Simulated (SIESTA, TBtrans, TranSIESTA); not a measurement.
# Ga chain with two Cl atoms in line (relaxed at zero bias, lead layers held): electron transport, part 4 of 5

Aim: the current through Ga chain with two Cl atoms in line (relaxed at zero bias, lead layers held) as the bias grows, with the potential solved under bias. The current runs along the third cell vector; the first and last atoms are layers of the leads.

SIESTA 5.4.2, TranSIESTA 5.4.2 and TBtrans 5.4.2; PBE, numerical atomic orbitals (DZP), PseudoDojo norm-conserving files converted to PSML; Green functions with half-infinite leads (the session's first sound run).

So far, transmission at the Fermi level: step 5 (T(E) at 0 V) 0.149; step 7 (bias 0.25 V) 0.152; step 9 (bias 0.5 V) 0.125.

## 10. The open system under bias, bias 0.75 V

This step: PBE, numerical atomic orbitals (DZP), PseudoDojo norm-conserving files converted to PSML; open system by non-equilibrium Green functions (TranSIESTA 5.4.2).

The bias moves on to 0.75 V from the last converged density.

The input, DEV.fdf:

```
SystemLabel DEV
NumberOfAtoms 12
NumberOfSpecies 2
%block ChemicalSpeciesLabel
  1 31 Ga
  2 17 Cl
%endblock ChemicalSpeciesLabel
LatticeConstant 1.0 Ang
%block LatticeVectors
  9.000000 0.000000 0.000000
  0.000000 9.000000 0.000000
  0.000000 0.000000 29.137000
%endblock LatticeVectors
AtomicCoordinatesFormat Ang
%block AtomicCoordinatesAndAtomicSpecies
  4.500000 4.500000 1.275000 1
  4.500000 4.500000 3.825000 1
  4.500000 4.500000 6.375000 1
  4.500000 4.500000 8.686779 1
  4.500000 4.500000 11.036474 1
  4.500000 4.500000 13.172772 2
  4.500000 4.500000 15.964183 2
  4.500000 4.500000 18.100486 1
  4.500000 4.500000 20.450202 1
  4.500000 4.500000 22.762000 1
  4.500000 4.500000 25.312000 1
  4.500000 4.500000 27.862000 1
%endblock AtomicCoordinatesAndAtomicSpecies
XC.Functional GGA
XC.Authors PBE
PAO.BasisSize DZP
PAO.EnergyShift 0.01 Ry
PAO.SplitNorm 0.15
Mesh.Cutoff 250 Ry
ElectronicTemperature 300 K
Spin non-polarized
MaxSCFIterations 120
SCF.MustConverge true
SCF.DM.Tolerance 0.002
SCF.H.Tolerance 0.03 eV
TS.SCF.DM.Tolerance 0.0001
TS.SCF.H.Tolerance 3.675e-04 Ry
SCF.Mixer.Method Pulay
SCF.Mixer.Weight 0.1
SCF.Mixer.History 4
WriteMullikenPop 1
%block kgrid.MonkhorstPack
  1 0 0 0.0
  0 1 0 0.0
  0 0 6 0.0
%endblock kgrid.MonkhorstPack
%block TS.Elecs
  Left
  Right
%endblock TS.Elecs
%block TS.Elec.Left
  HS ELEC.TSHS
  DM-init bulk
  chemical-potential Left
  semi-inf-direction -A3
  electrode-position 1
  bulk true
  Eta 0.0001 eV
  Out-of-core true
  tbt.Out-of-core false
%endblock TS.Elec.Left
%block TS.Elec.Right
  HS ELEC.TSHS
  DM-init bulk
  chemical-potential Right
  semi-inf-direction +A3
  electrode-position end -1
  bulk true
  Eta 0.0001 eV
  Out-of-core true
  tbt.Out-of-core false
%endblock TS.Elec.Right
%block TS.ChemPots
  Left
  Right
%endblock TS.ChemPots
%block TS.ChemPot.Left
  mu V/2
  contour.eq
    begin
      C-Left
      T-Left
    end
%endblock TS.ChemPot.Left
%block TS.Contour.C-Left
  part circle
  from -40.0 eV + V/2 to -10 kT + V/2
  points 25
  method g-legendre
%endblock TS.Contour.C-Left
%block TS.Contour.T-Left
  part tail
  from prev to inf
  points 10
  method g-fermi
%endblock TS.Contour.T-Left
%block TS.ChemPot.Right
  mu -V/2
  contour.eq
    begin
      C-Right
      T-Right
    end
%endblock TS.ChemPot.Right
%block TS.Contour.C-Right
  part circle
  from -40.0 eV - V/2 to -10 kT - V/2
  points 25
  method g-legendre
%endblock TS.Contour.C-Right
%block TS.Contour.T-Right
  part tail
  from prev to inf
  points 10
  method g-fermi
%endblock TS.Contour.T-Right
TS.Elecs.Neglect.Principal true
TS.Contours.Eq.Pole 2.5 eV
%block TS.Contours.nEq
  neq
%endblock TS.Contours.nEq
%block TS.Contour.nEq.neq
  part line
  from -|V|/2 - 5 kT to |V|/2 + 5 kT
  delta 0.02 eV
  method mid-rule
%endblock TS.Contour.nEq.neq
SaveElectrostaticPotential true
DM.UseSaveDM true
SolutionMethod transiesta
TS.Voltage 0.75 eV
TS.SCF.dQ.Converge false
TS.Contours.nEq.Eta 0.005 eV
```

Launch:

```
OMP_NUM_THREADS=1 mpirun -n 2 siesta DEV.fdf > main.scf0.75.out
```

Output:

```text
[...]
initatomlists: Number of atoms, orbitals, and projectors:     12   206   216
siesta: k-grid: Number of k-points = 4
ts: Voltage                                         =    0.7500 Volts
Attempting to read DM, EDM from TSDE file... Succeeded...
InitMesh: MESH = 90 x 90 x 288 = 2332800
[...]
iscf     Eharris(eV)        E_KS(eV)     FreeEng(eV)     dDmax    Ef(eV) dHmax(eV)
[...]
ts-scf:    9   -25687.841005   -25687.850474   -25687.850474  0.000521 -3.676310  0.011211
ts-q:    65.092    38.182     0.915    38.182     0.913  0.101E+00
[...]
ts-q:    65.091    38.182     0.915    38.182     0.913  0.101E+00
ts-scf:   12   -25687.854751   -25687.856232   -25687.856232  0.000072 -3.676310  0.003970
[...]
SCF Convergence by DM+H criterion
max |DM_out - DM_in|         :     0.0000717651
max |H_out - H_in|      (eV) :     0.0039699963
     Q(TS) - Q(dev)          :     0.1006980678
SCF cycle converged after 12 iterations
Total charge                  [Q]  :    144.10070
Excess charge                [dQ]  :  1.00698E-01
siesta:         Total =  -21679.491938
siesta:         Fermi =      -3.676310
dhscf: Vacuum level (max, mean) =    0.520538    0.054583 eV
Job completed
```

It took 23 s on 2 MPI ranks of Arm Neoverse V2, shared host; peak memory 0.75 GiB.

Electrostatic, mean over the points within 1.5 Å of the atoms' projections. Potential energy less that at 0 V, bias 0.75 V against z:

| z (Å) | potential energy less that at 0 V, bias 0.75 V (eV) |
| --- | --- |
| 0 | 0.375 |
| 2 | 0.372 |
| 4 | 0.371 |
| 6 | 0.377 |
| 8 | 0.381 |
| 10 | 0.397 |
| 12 | 0.270 |
| 14 | 0.144 |
| 16 | -0.222 |
| 18 | -0.373 |
| 20 | -0.406 |
| 22 | -0.370 |
| 24 | -0.375 |
| 26 | -0.373 |
| 28 | -0.376 |

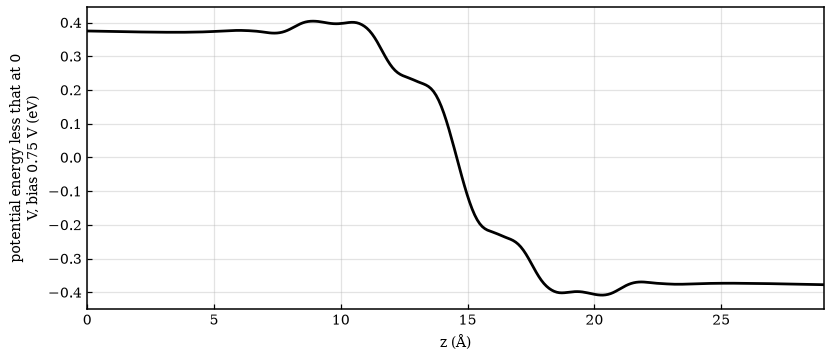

Potential energy less that at 0 V, bias 0.75 V, plotted against z.

The open region is not held to a fixed charge; it ends 0.10 electron over neutrality, which is much: levels can be shifted.

## 11. Transmission and current under bias, bias 0.75 V

This step: PBE, numerical atomic orbitals (DZP), PseudoDojo norm-conserving files converted to PSML; open system by non-equilibrium Green functions (TBtrans 5.4.2).

The input, TBT.fdf:

```
TS.Voltage 0.75 eV
%block TBT.k
  1 0 0 0.0
  0 1 0 0.0
  0 0 1 0.0
%endblock TBT.k
%block TBT.Contour.line
  from -2.0125 eV to 2.0125 eV
  delta 0.025 eV
  method mid-rule
%endblock TBT.Contour.line
TBT.T.Bulk true
TBT.DOS.Gf true
TBT.T.Eig 3
TBT.Elecs.Eta 0.0001 eV
TBT.DOS.A true
TBT.Current.Orb true
%include DEV.fdf
```

Launch:

```
OMP_NUM_THREADS=1 mpirun -n 2 tbtrans TBT.fdf > main.tbt0.75.out
```

Output:

```text
[set-up: chosen lines alone; mixer, timer, moment and ruler lines and repeats of a warning are left out throughout]
                           *  WELCOME TO TBtrans  *
reinit: Reading from file TBT.fdf
reinit: System Label: DEV
tbt: Number of transport k-points = 1
tbt: Electronic temperature (reference)             =  300.0000 K
tbt: Voltage                                        =    0.7500 Volts
tbt:           >> Electrodes <<
tbt: >> Left
tbt:   Chemical shift                               =    0.375000 eV
tbt:   Electronic temperature                       =  300.000000 K
[...]
Overlap          :  S(52,124)|@R=2 =   0.00
 Right principal cell is extending out with 64 elements:
    Atom 1 connects with atom 3
    Orbital 16 connects with orbital 52
    Hamiltonian value: |H(16,214)|@R=-2 =  0.653E-10 eV
    Overlap          :  S(16,214)|@R=-2 =   0.00
Region (6): [A]-device
  [ 4 -- 9 ]
  [ 1 -- 3 ]
  [ 4 -- 6 ]
  [ 10 -- 12 ]
  [ 7 -- 9 ]
Region (2): [TRI] device region
tbt: [memory] sum of electrode and sparse: 998.047 kB
tbt: Estimated file size of DEV.TBT.nc: 4.597 MB
[...]
Currents (ensure entire Fermi function window):
Left -> Right, V [V] / I [A]: 0.750000     V / 0.396982E-05 A
Left -> Right, V [V] / P [W]: 0.750000     V / -.129106E-05 W
```

The job ended after 2.2 s (2 MPI ranks; peak memory 0.19 GiB).

One spin; bias 0.75 V; set to 0 where a lead has no channel. Table of transmission by energy, zero at the mean Fermi level:

| energy (eV) | transmission |
| --- | --- |
| -2.0000 | 0.0606 |
| -1.7500 | 0.0492 |
| -1.5000 | 0.0596 |
| -1.2500 | 0.0615 |
| -1.0000 | 0.0593 |
| -0.7500 | 0.0770 |
| -0.5000 | 0.0888 |
| -0.2500 | 0.105 |
| 0.0000 | 0.125 |
| 0.2500 | 0.178 |
| 0.5000 | 0.201 |
| 0.7500 | 0.233 |
| 1.0000 | 0.264 |
| 1.2500 | 0.289 |
| 1.5000 | 0.300 |
| 1.5750 | 0.301 |
| 1.7500 | 0.297 |
| 2.0000 | 0.278 |

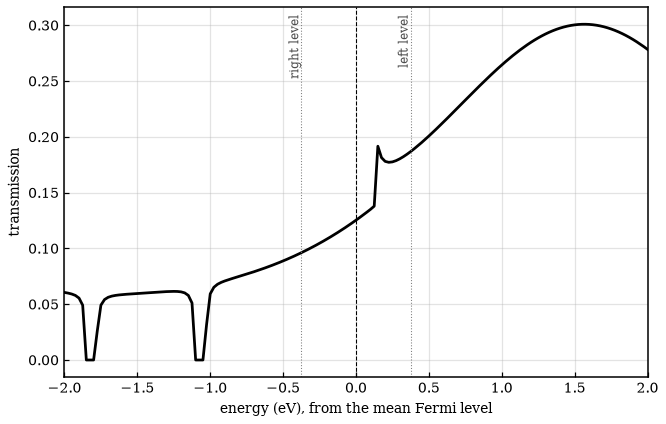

Transmission, plotted against energy.

The current is 7.94 μA for both spins, so I/V is 0.137 G0. TBtrans prints one spin, half of that. By hand: Landauer's sum over the window from -0.375 to 0.375 eV: T at five even points is 0.0962, 0.109, 0.125, 0.180, 0.187, Simpson's rule gives a mean of 0.141, and I ≈ 77.48 µS × 0.141 × 0.75 V = 8.18 μA, with sharp Fermi edges.

## 12. Transmission and current under bias, bias 1 V

The self-consistent run for this step, of the same form as before, is left out; it ended after 12 cycles with 0.10 electron out of balance.

TBT.fdf: that of step 11 with these lines changed.

```diff
@@ -1,2 +1,2 @@
-TS.Voltage 0.75 eV
+TS.Voltage 1.0 eV
 %block TBT.k
```

Launch:

```
OMP_NUM_THREADS=1 mpirun -n 2 tbtrans TBT.fdf > main.tbt1.out
```

Output:

```text
[set-up: chosen lines alone; mixer, timer, moment and ruler lines and repeats of a warning are left out throughout]
                           *  WELCOME TO TBtrans  *
reinit: Reading from file TBT.fdf
reinit: System Label: DEV
tbt: Number of transport k-points = 1
tbt: Electronic temperature (reference)             =  300.0000 K
tbt: Voltage                                        =    1.0000 Volts
tbt:           >> Electrodes <<
tbt: >> Left
tbt:   Chemical shift                               =    0.500000 eV
tbt:   Electronic temperature                       =  300.000000 K
[...]
Overlap          :  S(52,124)|@R=2 =   0.00
 Right principal cell is extending out with 64 elements:
    Atom 1 connects with atom 3
    Orbital 16 connects with orbital 52
    Hamiltonian value: |H(16,214)|@R=-2 =  0.653E-10 eV
    Overlap          :  S(16,214)|@R=-2 =   0.00
Region (6): [A]-device
  [ 4 -- 9 ]
  [ 1 -- 3 ]
  [ 4 -- 6 ]
  [ 10 -- 12 ]
  [ 7 -- 9 ]
Region (2): [TRI] device region
tbt: [memory] sum of electrode and sparse: 998.047 kB
tbt: Estimated file size of DEV.TBT.nc: 4.597 MB
[...]
Currents (ensure entire Fermi function window):
Left -> Right, V [V] / I [A]:  1.00000     V / 0.528068E-05 A
Left -> Right, V [V] / P [W]:  1.00000     V / -.223844E-05 W
```

The job ended after 2.2 s (2 MPI ranks; peak memory 0.19 GiB).

One spin; bias 1 V; set to 0 where a lead has no channel. The transmission by energy, zero at the mean Fermi level:

| energy (eV) | transmission |
| --- | --- |
| -2.0000 | 0.0515 |
| -1.7500 | 0.0593 |
| -1.5000 | 0.0610 |
| -1.2500 | 0.0635 |
| -1.1250 | 0.0648 |
| -1.0000 | 0.0540 |
| -0.7500 | 0.0777 |
| -0.5000 | 0.0899 |
| -0.2500 | 0.106 |
| 0.0000 | 0.126 |
| 0.2500 | 0.151 |
| 0.5000 | 0.202 |
| 0.7500 | 0.230 |
| 1.0000 | 0.257 |
| 1.2500 | 0.279 |
| 1.5000 | 0.289 |
| 1.5750 | 0.290 |
| 1.7500 | 0.286 |
| 2.0000 | 0.270 |

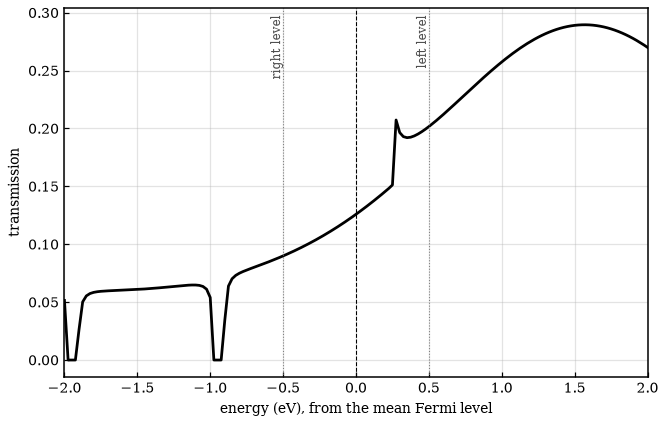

Transmission against energy.

The current is 10.6 μA for both spins, so I/V is 0.136 G0. TBtrans prints one spin, half of that.

## 13. Transmission and current under bias, bias 1.25 V

The self-consistent run for this step, of the same form as before, is left out; it ended after 12 cycles with 0.10 electron out of balance.

TBT.fdf: that of step 12 with these lines changed.

```diff
@@ -1,2 +1,2 @@
-TS.Voltage 1.0 eV
+TS.Voltage 1.25 eV
 %block TBT.k
```

Launch:

```
OMP_NUM_THREADS=1 mpirun -n 2 tbtrans TBT.fdf > main.tbt1.25.out
```

Output:

```text
[set-up: chosen lines alone; mixer, timer, moment and ruler lines and repeats of a warning are left out throughout]
                           *  WELCOME TO TBtrans  *
reinit: Reading from file TBT.fdf
reinit: System Label: DEV
tbt: Number of transport k-points = 1
tbt: Electronic temperature (reference)             =  300.0000 K
tbt: Voltage                                        =    1.2500 Volts
tbt:           >> Electrodes <<
tbt: >> Left
tbt:   Chemical shift                               =    0.625000 eV
tbt:   Electronic temperature                       =  300.000000 K
[...]
Overlap          :  S(52,124)|@R=2 =   0.00
 Right principal cell is extending out with 64 elements:
    Atom 1 connects with atom 3
    Orbital 16 connects with orbital 52
    Hamiltonian value: |H(16,214)|@R=-2 =  0.653E-10 eV
    Overlap          :  S(16,214)|@R=-2 =   0.00
Region (6): [A]-device
  [ 4 -- 9 ]
  [ 1 -- 3 ]
  [ 4 -- 6 ]
  [ 10 -- 12 ]
  [ 7 -- 9 ]
Region (2): [TRI] device region
tbt: [memory] sum of electrode and sparse: 998.047 kB
tbt: Estimated file size of DEV.TBT.nc: 4.597 MB
[...]
Currents (ensure entire Fermi function window):
Left -> Right, V [V] / I [A]:  1.25000     V / 0.662667E-05 A
Left -> Right, V [V] / P [W]:  1.25000     V / -.344359E-05 W
```

Wall time 2.2 s (2 MPI ranks); peak memory 0.19 GiB.

One spin; bias 1.25 V; set to 0 where a lead has no channel. Table of transmission by energy, zero at the mean Fermi level:

| energy (eV) | transmission |
| --- | --- |
| -2.0000 | 0.0522 |
| -1.7500 | 0.0616 |
| -1.5000 | 0.0625 |
| -1.2500 | 0.0653 |
| -1.0000 | 0.0690 |
| -0.7500 | 0.0695 |
| -0.5000 | 0.0913 |
| -0.2500 | 0.107 |
| 0.0000 | 0.127 |
| 0.2500 | 0.151 |
| 0.5000 | 0.206 |
| 0.7500 | 0.226 |
| 1.0000 | 0.249 |
| 1.2500 | 0.267 |
| 1.5000 | 0.276 |
| 1.5750 | 0.276 |
| 1.7500 | 0.273 |
| 2.0000 | 0.260 |

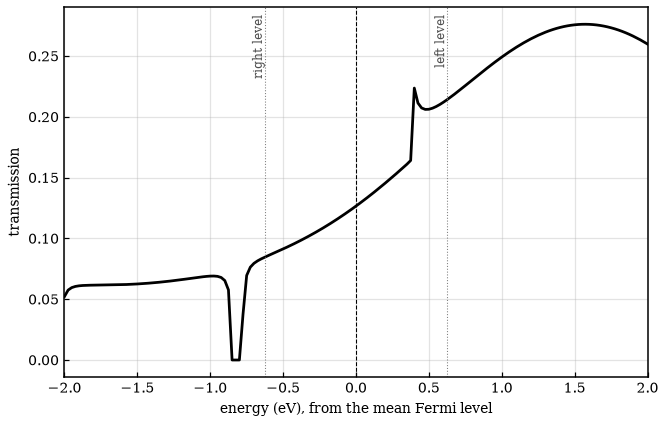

Transmission against energy.

The current is 13.3 μA for both spins, so I/V is 0.137 G0. TBtrans prints one spin, half of that.

## 14. Transmission and current under bias, bias 1.5 V

The self-consistent run for this step, of the same form as before, is left out; it ended after 13 cycles with 0.10 electron out of balance.

TBT.fdf: that of step 13 with these lines changed.

```diff
@@ -1,2 +1,2 @@
-TS.Voltage 1.25 eV
+TS.Voltage 1.5 eV
 %block TBT.k
```

Launch:

```
OMP_NUM_THREADS=1 mpirun -n 2 tbtrans TBT.fdf > main.tbt1.5.out
```

Output:

```text
[set-up: chosen lines alone; mixer, timer, moment and ruler lines and repeats of a warning are left out throughout]
                           *  WELCOME TO TBtrans  *
reinit: Reading from file TBT.fdf
reinit: System Label: DEV
tbt: Number of transport k-points = 1
tbt: Electronic temperature (reference)             =  300.0000 K
tbt: Voltage                                        =    1.5000 Volts
tbt:           >> Electrodes <<
tbt: >> Left
tbt:   Chemical shift                               =    0.750000 eV
tbt:   Electronic temperature                       =  300.000000 K
[...]
Overlap          :  S(52,124)|@R=2 =   0.00
 Right principal cell is extending out with 64 elements:
    Atom 1 connects with atom 3
    Orbital 16 connects with orbital 52
    Hamiltonian value: |H(16,214)|@R=-2 =  0.653E-10 eV
    Overlap          :  S(16,214)|@R=-2 =   0.00
Region (6): [A]-device
  [ 4 -- 9 ]
  [ 1 -- 3 ]
  [ 4 -- 6 ]
  [ 10 -- 12 ]
  [ 7 -- 9 ]
Region (2): [TRI] device region
tbt: [memory] sum of electrode and sparse: 998.047 kB
tbt: Estimated file size of DEV.TBT.nc: 4.597 MB
[...]
Currents (ensure entire Fermi function window):
Left -> Right, V [V] / I [A]:  1.50000     V / 0.770696E-05 A
Left -> Right, V [V] / P [W]:  1.50000     V / -.451167E-05 W
```

Wall time 2.2 s (2 MPI ranks); peak memory 0.2 GiB.

One spin; bias 1.5 V; set to 0 where a lead has no channel. Table of transmission by energy, zero at the mean Fermi level:

| energy (eV) | transmission |
| --- | --- |
| -2.0000 | 0.0643 |
| -1.7500 | 0.0637 |
| -1.5000 | 0.0644 |
| -1.2500 | 0.0672 |
| -1.0000 | 0.0720 |
| -0.8500 | 0.0744 |
| -0.7500 | 0.0622 |
| -0.5000 | 0.0927 |
| -0.2500 | 0.108 |
| 0.0000 | 0.127 |
| 0.2500 | 0.150 |
| 0.5000 | 0.175 |
| 0.7500 | 0.222 |
| 1.0000 | 0.240 |
| 1.2500 | 0.254 |
| 1.5000 | 0.261 |
| 1.5750 | 0.261 |
| 1.7500 | 0.259 |
| 2.0000 | 0.248 |

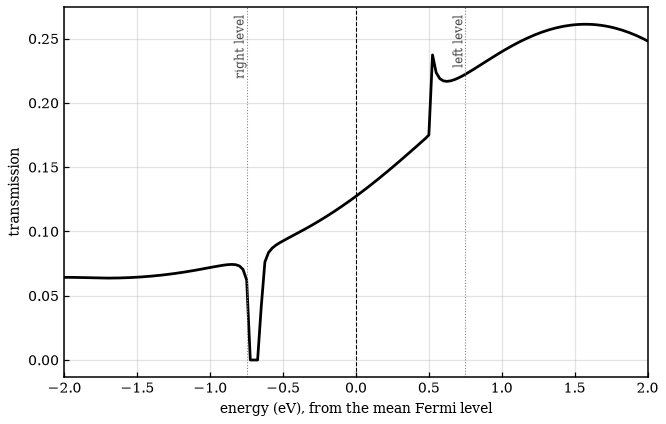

Transmission against energy.

The current is 15.4 μA for both spins, so I/V is 0.133 G0. TBtrans prints one spin, half of that.

## 15. Side by side

Results by setting:

| bias (V) | current (A, both spins) |
| --- | --- |
| 0.25 | 2.95e-6 |
| 0.5 | 5.41e-6 |
| 0.75 | 7.94e-6 |
| 1 | 1.06e-5 |
| 1.25 | 1.33e-5 |
| 1.5 | 1.54e-5 |

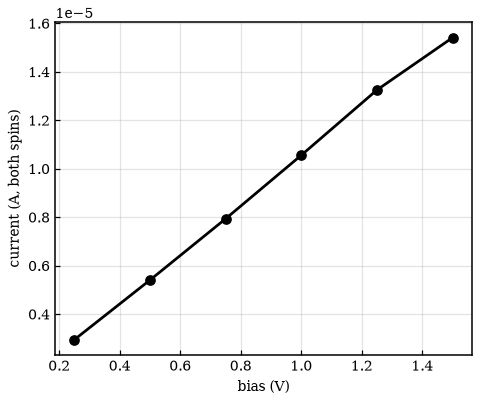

The series as plots.

The runs together. The transmission by energy, zero at the mean Fermi level:

| energy (eV) | 0.25 | 0.5 | 0.75 | 1 | 1.25 | 1.5 |
| --- | --- | --- | --- | --- | --- | --- |
| -2.000 | 0.0598 | 0.0602 | 0.0606 | 0.0515 | 0.0522 | 0.0643 |
| -1.500 | 0.0483 | 0.0579 | 0.0596 | 0.0610 | 0.0625 | 0.0644 |
| -1.250 | 0.0526 | 0.0489 | 0.0615 | 0.0635 | 0.0653 | 0.0672 |
| -1.125 | 0.0636 | 0.0556 | 0.0511 | 0.0648 | 0.0673 | 0.0694 |
| -1.000 | 0.0673 | 0.0673 | 0.0593 | 0.0540 | 0.0690 | 0.0720 |
| -0.500 | 0.0874 | 0.0880 | 0.0888 | 0.0899 | 0.0913 | 0.0927 |
| 0.000 | 0.152 | 0.125 | 0.125 | 0.126 | 0.127 | 0.127 |
| 0.500 | 0.201 | 0.201 | 0.201 | 0.202 | 0.206 | 0.175 |
| 1.000 | 0.273 | 0.270 | 0.264 | 0.257 | 0.249 | 0.240 |
| 1.500 | 0.314 | 0.309 | 0.300 | 0.289 | 0.276 | 0.261 |
| 1.575 | 0.315 | 0.309 | 0.301 | 0.290 | 0.276 | 0.261 |
| 2.000 | 0.289 | 0.285 | 0.278 | 0.270 | 0.260 | 0.248 |

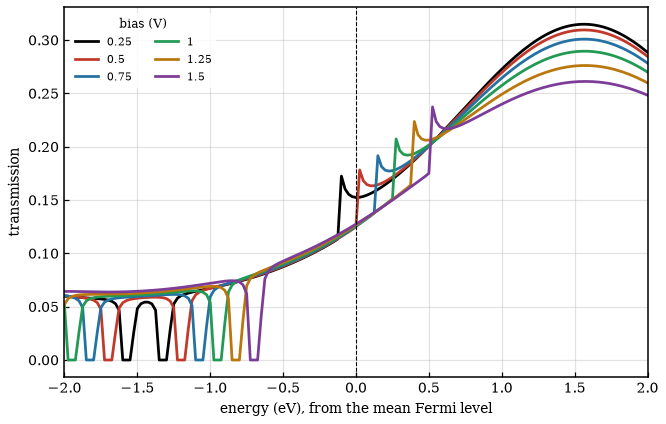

Transmission against energy.

## 16. The I-V curve

This step: PBE, numerical atomic orbitals (DZP), PseudoDojo norm-conserving files converted to PSML; open system by non-equilibrium Green functions (SIESTA post-processed).

The currents of all voltages are gathered, beside the estimate that a fixed zero-bias T(E) would give.

Table of current through one cell, both spins by bias:

| bias (V) | self-consistent (μA) | from the zero-bias transmission (μA) |
| --- | --- | --- |
| 0.000 | 0 | 0 |
| 0.250 | 2.95 | 2.94 |
| 0.500 | 5.41 | 6.10 |
| 0.750 | 7.94 | 8.86 |
| 1.000 | 10.6 | 11.6 |
| 1.250 | 13.3 | 14.5 |
| 1.500 | 15.4 | 17.4 |

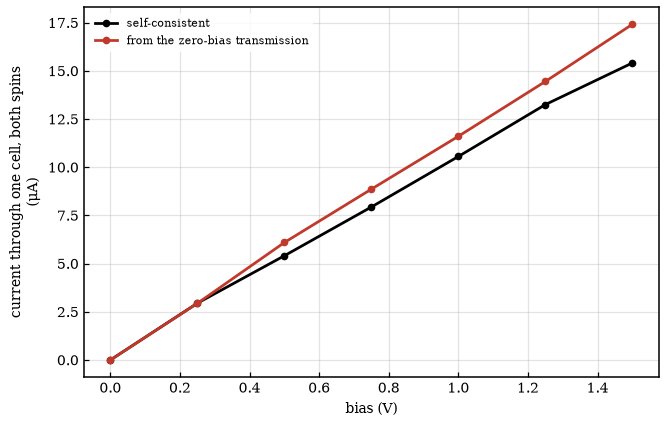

Current through one cell, both spins, plotted against bias.

[end of part 4 of 5]

[Logs are printed without paths, hosts, clocks, repeated set-up lines and the standing remarks that a program may print on its own settings, such as how far it seeks lower states.]

[Hosts, paths, dates, database ids (printed as entryN), source tags and the programs' standing remarks are cut or masked in the printed files.]

[The hand estimate by Mott's formula is printed only where it lies within 25 % of the full integral.]
